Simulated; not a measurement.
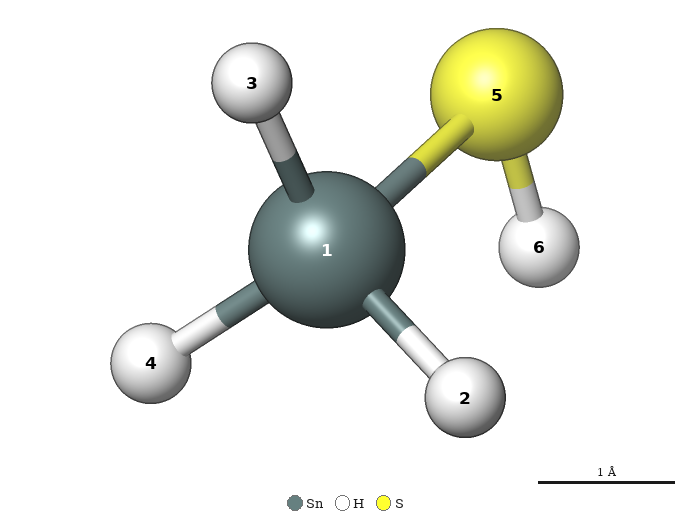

The atoms are numbered. The computed structure is the end point of a PBE0-D4/def2-TZVP optimisation.

Q: How are the neighbours of atom 5 arranged?

A: S5 has 2 neighbours (Sn1 at 2.41, H6 at 1.34 Å); the arrangement is bent.

Q: What is the geometry at Sn1?

A: Sn1 has 4 neighbours (H2 at 1.71, H3 at 1.70, H4 at 1.71, S5 at 2.41 Å); the arrangement is tetrahedral.

Run time: the PBE0-D4/def2-TZVP relaxation behind this (6 atoms in its input) took 18 s of wall time on 4 threads of Intel Xeon at 2.5 GHz. The host was shared, and the program was a development build.
